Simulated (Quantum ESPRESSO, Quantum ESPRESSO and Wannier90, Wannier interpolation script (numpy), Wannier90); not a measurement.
# Spin Hall response of 1T TaS2 monolayer

Wanted: a Wannier model of 1T TaS2 monolayer with spin–orbit coupling and its spin Hall conductivity.

Calculated with Quantum ESPRESSO and Wannier90; PBE, plane waves, spinors with spin–orbit coupling; Wannier interpolation.

### 1. Starting point

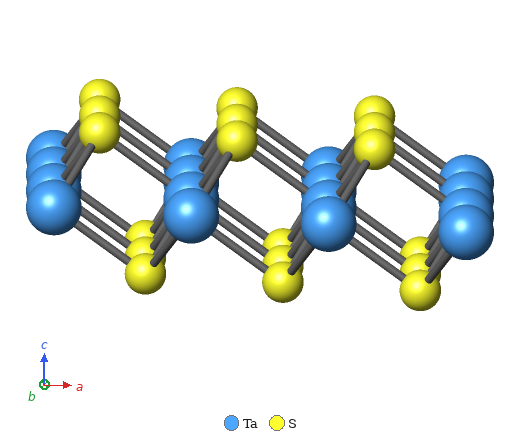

Start, viewed nearly edge on; tantalum blue, sulfur yellow. 3×3×1 cells are drawn. Some periodic images of atoms are drawn too.

The cell holds 3 atoms: 1 Ta and 2 S. Its edges and angles: a = 3.773 Å, b = 3.773 Å, c = 16.170 Å, α = 90.0°, β = 90.0°, γ = 120.0°. own sheet built from covalent radii, 13 A of vacuum; start for a relaxation. Vacuum lies along c.

 

### 2. Coarse relaxation

The built sheet is only a guess, so atoms and in-plane cell are relaxed first, cheaply: no spin–orbit coupling and a coarse mesh. The height of the cell is held.

relax.in

```
&control
  calculation = 'vc-relax', prefix = 'w', outdir = './tmp', pseudo_dir = './pseudo', forc_conv_thr = 2e-03, etot_conv_thr = 1e-5, nstep = 45
/
&system
  ibrav = 0, nat = 3, ntyp = 2
  ecutwfc = 52
  occupations = 'smearing', smearing = 'fd', degauss = 0.003675
/
&electrons
  conv_thr = 1e-09, mixing_beta = 0.4, electron_maxstep = 100
/
&ions
/
&cell
  cell_dofree = '2Dxy', press_conv_thr = 2.0
/
CELL_PARAMETERS angstrom
 3.7730000000 0.0000000000 0.0000000000
 -1.8865000000 3.2675140000 0.0000000000
 0.0000000000 0.0000000000 16.1700000000
ATOMIC_SPECIES
 Ta 1.0 Ta.upf
 S 1.0 S.upf
ATOMIC_POSITIONS crystal
 Ta 0.0000000000 0.0000000000 0.5000000000
 S 0.3333333300 0.6666666700 0.5981306800
 S 0.6666666700 0.3333333300 0.4018693200
K_POINTS automatic
 5 5 1 0 0 0
```

Started as:

```bash
> OMP_NUM_THREADS=1 mpirun -n 4 pw.x -nk 4 -in relax.in > relax.out
```

The program printed:

```text
[excerpt: banner, timings and solver notes left out]
Program PWSCF v.7.5 starts
     bravais-lattice index     =            0
     lattice parameter (alat)  =       7.1299  a.u.
     unit-cell volume          =    1345.2744 (a.u.)^3
     number of atoms/cell      =            3
     number of atomic types    =            2
     number of electrons       =        25.00
     number of Kohn-Sham states=           17
[...]
Called by electrons:
     Called by c_bands:
     Called by *egterg:
     Called by h_psi:
                                        0.00s GPU  (     925 calls)
     General routines
     Parallel routines
=------------------------------------------------------------------------------=
   JOB DONE.
=------------------------------------------------------------------------------=
=------------------------------------------------------------------------------=
   JOB DONE.
=------------------------------------------------------------------------------=
[key lines of the parts left out:]
!    total energy              =    -174.58527184 Ry
the Fermi energy is     0.5422 ev
convergence has been achieved in  14 iterations
```

The job ended after 65 s (4 MPI ranks of Arm Neoverse V2, shared host).

Over 11 geometries the lattice constant goes from 3.773 to 3.395 Å and the thickness between the outer atoms from 3.17 to 3.04 Å; the total force ends at 7.0e-4 eV/Å.

### 3. Relaxation

A finer mesh and a tighter force limit finish the relaxation; a new start also renews the basis for the changed cell.

relax.in

```
&control
  calculation = 'vc-relax', prefix = 'w', outdir = './tmp', pseudo_dir = './pseudo', forc_conv_thr = 4e-04, etot_conv_thr = 1e-5, nstep = 45
/
&system
  ibrav = 0, nat = 3, ntyp = 2
  ecutwfc = 52
  occupations = 'smearing', smearing = 'fd', degauss = 0.003675
/
&electrons
  conv_thr = 1e-09, mixing_beta = 0.4, electron_maxstep = 100
/
&ions
/
&cell
  cell_dofree = '2Dxy', press_conv_thr = 0.5
/
CELL_PARAMETERS angstrom
 3.3954704613 0.0000000000 0.0000000000
 -1.6977352306 2.9405636773 0.0000000000
 0.0000000000 0.0000000000 16.1700000000
ATOMIC_SPECIES
 Ta 1.0 Ta.upf
 S 1.0 S.upf
ATOMIC_POSITIONS crystal
 Ta 0.0000000000 -0.0000000000 0.5000000000
 S 0.3333333333 0.6666666667 0.5938679237
 S 0.6666666667 0.3333333333 0.4061320763
K_POINTS automatic
 8 8 1 0 0 0
```

The program printed:

```text
[excerpt: banner, timings and solver notes left out]
[banner, memory and clock lines left out]
     bravais-lattice index     =            0
     lattice parameter (alat)  =       6.4165  a.u.
     unit-cell volume          =    1089.5249 (a.u.)^3
     number of atoms/cell      =            3
     number of atomic types    =            2
     number of electrons       =        25.00
     number of Kohn-Sham states=           17
[...]
total   stress  (Ry/bohr**3)                   (kbar)     P=       -0.17
  -0.00000032   0.00000000   0.00000000           -0.05        0.00        0.00
   0.00000000  -0.00000032   0.00000000            0.00       -0.05        0.00
   0.00000000   0.00000000  -0.00000291            0.00        0.00       -0.43
     XML data file, charge density, pseudopotentials, collected wavefunctions
                                        0.00s GPU  (     923 calls)
                                        0.00s GPU  (     923 calls)
[key lines of the parts left out:]
!    total energy              =    -174.58166450 Ry
the Fermi energy is     0.4997 ev
convergence has been achieved in  13 iterations
```

Wall time 47 s (4 MPI ranks); 3.2 min of CPU time.

Over 8 geometries the lattice constant goes from 3.395 to 3.378 Å and the thickness between the outer atoms from 3.04 to 3.07 Å; the total force ends at 0.0037 eV/Å.

### 4. SCF on spinors

Without spin–orbit coupling the spin Hall conductivity of a non-magnetic crystal vanishes, so the run uses two-component states. It also sets the energy scale for the windows of the Wannier step.

scf.in

```
&control
  calculation = 'scf', prefix = 'w', outdir = './tmp', pseudo_dir = './pseudo'
/
&system
  ibrav = 0, nat = 3, ntyp = 2
  ecutwfc = 39
  occupations = 'smearing', smearing = 'mv', degauss = 0.009996
  nbnd = 39
  noncolin = .true., lspinorb = .true.
/
&electrons
  conv_thr = 1e-09, mixing_beta = 0.4, mixing_mode = 'plain', electron_maxstep = 100
/
CELL_PARAMETERS angstrom
 3.37838872 0.00000000 0.00000000
 -1.68919436 2.92577045 0.00000000
 0.00000000 0.00000000 16.17000000
ATOMIC_SPECIES
 Ta 1.0 Ta.upf
 S 1.0 S.upf
ATOMIC_POSITIONS crystal
 Ta 0.00000000 0.00000000 0.50000000
 S 0.33333333 0.66666667 0.59483726
 S 0.66666667 0.33333333 0.40516274
K_POINTS automatic
 7 7 1 0 0 0
```

Started as:

```bash
> OMP_NUM_THREADS=1 mpirun -n 4 pw.x -nk 4 -in scf.in > scf.out
```

The program printed:

```text
[excerpt: banner, timings and solver notes left out]
[banner, memory and clock lines left out]
     bravais-lattice index     =            0
     lattice parameter (alat)  =       6.3842  a.u.
     unit-cell volume          =    1078.5902 (a.u.)^3
     number of atoms/cell      =            3
     number of atomic types    =            2
     number of electrons       =        25.00
     number of Kohn-Sham states=           39
     kinetic-energy cutoff     =      39.0000  Ry
     charge density cutoff     =     156.0000  Ry
     scf convergence threshold =      1.0E-09
     mixing beta               =       0.4000
     number of iterations used =            8  plain     mixing
     Exchange-correlation= PBE
                           (   1   4   3   4   0   0   0)
     Non magnetic calculation with spin-orbit
     celldm(1)=   6.384229  celldm(2)=   0.000000  celldm(3)=   0.000000
     celldm(4)=   0.000000  celldm(5)=   0.000000  celldm(6)=   0.000000
     crystal axes: (cart. coord. in units of alat)
               a(1) = (   1.000000   0.000000   0.000000 )
               a(2) = (  -0.500000   0.866025   0.000000 )
               a(3) = (   0.000000   0.000000   4.786305 )
     reciprocal axes: (cart. coord. in units 2 pi/alat)
               b(1) = (  1.000000  0.577350 -0.000000 )
               b(2) = (  0.000000  1.154701  0.000000 )
               b(3) = (  0.000000 -0.000000  0.208929 )
     PseudoPot. # 1 for Ta read from file:
     ./pseudo/Ta.upf
     Pseudo is Norm-conserving + core correction, Zval = 13.0
     Generated using ONCVPSP code by D. R. Hamann
     PseudoPot. # 2 for S  read from file:
     ./pseudo/S.upf
     Pseudo is Norm-conserving + core correction, Zval =  6.0
     Generated using ONCVPSP code by D. R. Hamann
     atomic species   valence    mass     pseudopotential
     Ta               13.00     1.00000     Ta( 1.00)
     S                 6.00     1.00000     S ( 1.00)
     12 Sym. Ops., with inversion, found
   Cartesian axes
     site n.     atom                  positions (alat units)
         1        Ta     tau(   1) = (   0.0000000   0.0000000   2.3931527  )
         2        S      tau(   2) = (  -0.0000000   0.5773503   2.8470728  )
         3        S      tau(   3) = (   0.5000000   0.2886751   1.9392326  )
     number of k points=     8  Marzari-Vanderbilt smearing, width (Ry)=  0.0100
                       cart. coord. in units 2pi/alat
        k(    1) = (   0.0000000   0.0000000   0.0000000), wk =   0.0204082
[... cut ...]
   -13.1304 -13.1304 -12.5149 -12.5149  -4.8880  -4.8880  -4.3133  -4.3133
    -3.8652  -3.8652  -3.0919  -3.0919  -1.7586  -1.7586  -1.4750  -1.4750
    -0.1049  -0.1049   2.2190   2.2190   2.4694   2.4694   4.3430   4.3430
     4.7051   4.7051   6.4850   6.4851   6.6798   6.6798   7.1059
          k = 0.0000 0.4949 0.0000 (  4433 PWs)   bands (ev):
   -68.2022 -68.2022 -41.1078 -41.1078 -32.5236 -32.5236 -32.3256 -32.3256
   -12.7146 -12.7146 -12.1344 -12.1344  -5.9181  -5.9181  -4.3788  -4.3788
    -3.6224  -3.6224  -3.2725  -3.2725  -2.3130  -2.3130  -1.4414  -1.4414
    -0.4686  -0.4686   2.8067   2.8067   3.3235   3.3235   5.0157   5.0157
     5.3757   5.3757   5.7810   5.7810   6.1327   6.1327   7.8918
          k = 0.1429 0.2474 0.0000 (  4459 PWs)   bands (ev):
   -68.2075 -68.2075 -41.0850 -41.0850 -32.4148 -32.4148 -32.3316 -32.3316
   -13.3212 -13.3212 -12.5645 -12.5645  -4.6903  -4.6903  -4.4433  -4.4433
    -3.5872  -3.5872  -2.7320  -2.7320  -2.2552  -2.2552  -1.3820  -1.3820
     0.7937   0.7937   1.3073   1.3073   2.5564   2.5564   3.9999   3.9999
     4.4091   4.4091   6.1642   6.1643   6.6285   6.6285   7.4535
          k = 0.1429 0.4124 0.0000 (  4436 PWs)   bands (ev):
   -68.2030 -68.2030 -41.1039 -41.1039 -32.4959 -32.4959 -32.3372 -32.3372
   -12.6795 -12.6795 -12.3801 -12.3801  -5.1815  -5.1815  -4.5362  -4.5362
    -3.6211  -3.6211  -3.3487  -3.3487  -2.6301  -2.6301  -1.9994  -1.9994
     0.6038   0.6038   1.9258   1.9258   3.2556   3.2556   4.0775   4.0775
     5.5831   5.5831   6.7128   6.7128   7.1741   7.1742   7.5697
          k = 0.1429 0.5774 0.0000 (  4414 PWs)   bands (ev):
   -68.2007 -68.2007 -41.1122 -41.1122 -32.5312 -32.5312 -32.3393 -32.3393
   -12.5593 -12.5593 -12.0606 -12.0606  -5.8439  -5.8439  -4.4166  -4.4166
    -3.6219  -3.6219  -3.3165  -3.3165  -2.7136  -2.7136  -2.2865  -2.2865
     0.4470   0.4470   2.7082   2.7082   3.1882   3.1882   4.4663   4.4663
     5.4974   5.4974   6.4056   6.4056   6.9091   6.9091   8.5787
          k = 0.2857 0.4949 0.0000 (  4406 PWs)   bands (ev):
   -68.2000 -68.2000 -41.1141 -41.1141 -32.5251 -32.5251 -32.3554 -32.3554
   -12.3388 -12.3388 -12.1989 -12.1989  -5.1829  -5.1829  -4.6562  -4.6562
    -4.0628  -4.0628  -3.3010  -3.3010  -3.0801  -3.0801  -2.5730  -2.5730
     1.5466   1.5466   1.8403   1.8403   2.9247   2.9247   4.2604   4.2604
     5.6012   5.6012   6.9430   6.9430   7.9534   7.9535   8.2307
     the Fermi energy is     0.5662 ev
!    total energy              =    -174.82547168 Ry
     estimated scf accuracy    <          2.5E-10 Ry
     smearing contrib. (-TS)   =      -0.00105035 Ry
     internal energy E=F+TS    =    -174.82442133 Ry
     The total energy is F=E-TS. E is the sum of the following terms:
     one-electron contribution =    -658.39476405 Ry
     hartree contribution      =     329.30652428 Ry
     xc contribution           =     -42.36083887 Ry
     ewald contribution        =     196.62465731 Ry
     convergence has been achieved in  11 iterations
     XML data file, charge density, pseudopotentials, collected wavefunctions
                                        0.00s GPU  (     123 calls)
                                        0.00s GPU  (     123 calls)
```

The job ended after 14 s (4 MPI ranks).

Read from the output:

```
Fermi energy : 0.5662 eV
```

The run, held to time reversal, converged; its Fermi energy lies at 0.57 eV on this program's zero.

### 5. Reference path

A path that lies mostly off the mesh serves as the test of the interpolation.

bands.in

```
&control
  calculation = 'bands', prefix = 'w', outdir = './tmp', pseudo_dir = './pseudo', verbosity = 'low'
/
&system
  ibrav = 0, nat = 3, ntyp = 2
  ecutwfc = 39
  occupations = 'smearing', smearing = 'mv', degauss = 0.009996
  nbnd = 39
  noncolin = .true., lspinorb = .true.
/
&electrons
  conv_thr = 1e-09, mixing_beta = 0.4, mixing_mode = 'plain', electron_maxstep = 100, diago_full_acc = .true.
/
CELL_PARAMETERS angstrom
 3.37838872 0.00000000 0.00000000
 -1.68919436 2.92577045 0.00000000
 0.00000000 0.00000000 16.17000000
ATOMIC_SPECIES
 Ta 1.0 Ta.upf
 S 1.0 S.upf
ATOMIC_POSITIONS crystal
 Ta 0.00000000 0.00000000 0.50000000
 S 0.33333333 0.66666667 0.59483726
 S 0.66666667 0.33333333 0.40516274
K_POINTS crystal_b
4
 0.00000000 0.00000000 0.00000000 10
 0.50000000 -0.00000000 0.00000000 10
 0.33333333 0.33333333 0.00000000 10
 0.00000000 0.00000000 0.00000000 10
```

Started as:

```bash
> OMP_NUM_THREADS=1 mpirun -n 4 pw.x -nk 4 -in bands.in > bands.out
```

The program printed:

```text
[excerpt: banner, timings and solver notes left out]
[banner, memory and clock lines left out]
     bravais-lattice index     =            0
     lattice parameter (alat)  =       6.3842  a.u.
     unit-cell volume          =    1078.5902 (a.u.)^3
     number of atoms/cell      =            3
     number of atomic types    =            2
     number of electrons       =        25.00
     number of Kohn-Sham states=           39
     kinetic-energy cutoff     =      39.0000  Ry
     charge density cutoff     =     156.0000  Ry
     Exchange-correlation= PBE
[...]
4.4915   4.4915   4.9866   4.9866   5.4318   5.4318   6.1383
          k = 0.0000 0.0000 0.0000 (  4417 PWs)   bands (ev):
   -68.2120 -68.2120 -41.0601 -41.0601 -32.3348 -32.3348 -32.2926 -32.2926
   -14.1120 -14.1120 -12.6633 -12.6633  -5.6177  -5.6177  -3.3335  -3.3335
    -3.2418  -3.2418  -2.0710  -2.0710  -0.3055  -0.3055  -0.1742  -0.1742
     0.5755   0.5755   0.6661   0.6661   1.0772   1.0772   4.4945   4.4945
     4.5323   4.5323   4.8778   4.8778   5.3449   5.3449   6.0270
     XML data file, pseudopotentials, collected wavefunctions
                                        0.00s GPU  (     567 calls)
                                        0.00s GPU  (     567 calls)
```

It took 45 s on 4 MPI ranks; 3 min of CPU time.

### 6. States on the Wannier mesh

This interface needs every point of a uniform mesh, without symmetry, and many empty states for the outer window.

nscf.in

```
&control
  calculation = 'nscf', prefix = 'w', outdir = './tmp', pseudo_dir = './pseudo', verbosity = 'low'
/
&system
  ibrav = 0, nat = 3, ntyp = 2
  ecutwfc = 39
  occupations = 'smearing', smearing = 'mv', degauss = 0.009996
  nbnd = 102
  noncolin = .true., lspinorb = .true.
  nosym = .true., noinv = .true.
/
&electrons
  conv_thr = 1e-09, mixing_beta = 0.4, mixing_mode = 'plain', electron_maxstep = 100, diago_full_acc = .true.
/
CELL_PARAMETERS angstrom
 3.37838872 0.00000000 0.00000000
 -1.68919436 2.92577045 0.00000000
 0.00000000 0.00000000 16.17000000
ATOMIC_SPECIES
 Ta 1.0 Ta.upf
 S 1.0 S.upf
ATOMIC_POSITIONS crystal
 Ta 0.00000000 0.00000000 0.50000000
 S 0.33333333 0.66666667 0.59483726
 S 0.66666667 0.33333333 0.40516274
K_POINTS crystal
25
 0.0000000000 0.0000000000 0.0000000000 0.04000000
 0.0000000000 0.2000000000 0.0000000000 0.04000000
 0.0000000000 0.4000000000 0.0000000000 0.04000000
 ... (the rest of the uniform mesh)
```

Started as:

```bash
> OMP_NUM_THREADS=1 mpirun -n 4 pw.x -nk 4 -in nscf.in > nscf.out
```

The program printed:

```text
[excerpt: banner, timings and solver notes left out]
[banner, memory and clock lines left out]
     bravais-lattice index     =            0
     lattice parameter (alat)  =       6.3842  a.u.
     unit-cell volume          =    1078.5902 (a.u.)^3
     number of atoms/cell      =            3
     number of atomic types    =            2
     number of electrons       =        25.00
     number of Kohn-Sham states=          102
     kinetic-energy cutoff     =      39.0000  Ry
     charge density cutoff     =     156.0000  Ry
[...]
14.5811  14.5811  14.7344  14.7344  15.2228  15.2228  15.5823  15.5823
    15.7061  15.7061  15.7310  15.7310  16.2521  16.2521  17.0411  17.0411
    17.8163  17.8163  18.0403  18.0403  18.7786  18.7786  19.3176  19.3176
    19.4538  19.4538  19.9734  19.9734  19.9882  19.9882  20.6269  20.6269
    20.8043  20.8043  22.2308  22.2308  22.4095  22.4095
     the Fermi energy is     0.4628 ev
     (compare with:     0.5662 eV, computed in scf)
     XML data file, pseudopotentials, collected wavefunctions
                                        0.00s GPU  (     514 calls)
                                        0.00s GPU  (     514 calls)
```

Wall time 2.5 min (4 MPI ranks).

### 7. The interface to Wannier90

Overlaps between neighbouring points give spreads and the position operator; the spin matrices serve the spin current.

pw2wan.in

```
&inputpp
  outdir = './tmp', prefix = 'w', seedname = 'w'
  write_mmn = .true., write_amn = .true., write_spn = .true., spn_formatted = .true.
/
```

Started as:

```bash
> OMP_NUM_THREADS=1 mpirun -n 4 pw2wannier90.x -in pw2wan.in > pw2wannier90.out
```

The program printed:

```text
[excerpt: banner, timings and solver notes left out]
[banner, memory and clock lines left out]
     Reading nscf_save data
     ./tmp/w.save/
     IMPORTANT: XC functional enforced from input :
     Exchange-correlation= PBE
                           (   1   4   3   4   0   0   0)
     Any further DFT definition will be discarded
     Please, verify this is what you really want
     Reading collected, re-writing distributed wavefunctions
      Spin CASE ( non-collinear )
  Wannier mode is: standalone
  -----------------
  *** Reading nnkp
  -----------------
[...]
0.000000    0.000000    2.393153  2  1  1    1.000000
[... cut ...]
  *** Compute  A projections
  Number of local k points =       25
  AMN calculated
  ---------------
  *** Compute  M
  ---------------
  Number of local k points =       25
  MMN calculated
  ------------------
  *** Compute  Spin
  ------------------
  Number of local k points =       25
  SPIN calculated
  *** Orbital terms are not computed
  *** SHC terms are not computed
  ----------------
  *** Write bands
  ----------------
  *** Plot info is not printed
  *** Parity info is not printed
  ------------
  *** Stop pp
  ------------
     Internal routines:
     Internal routines:
```

The job ended after 17 s (4 MPI ranks; 66 s of CPU time).

(Continued in part 2 of 3.)

[Logs and program files are shortened in this print: banners, set-up blocks, solver, clock and traceback lines can be left out without a mark of their own.]

[Logs are printed without paths, hosts, clocks, repeated set-up lines and the standing remarks that a program may print on its own settings, such as how far it seeks lower states.]

[Hosts, paths, dates, database ids (printed as entryN), source tags and the programs' standing remarks are cut or masked in the printed files.]

[Where a cell is said to come from a database of computed structures, the database is the Materials Project.]

[Lattice constants of own cells that a recipe calls measured were typed without a cited source.]
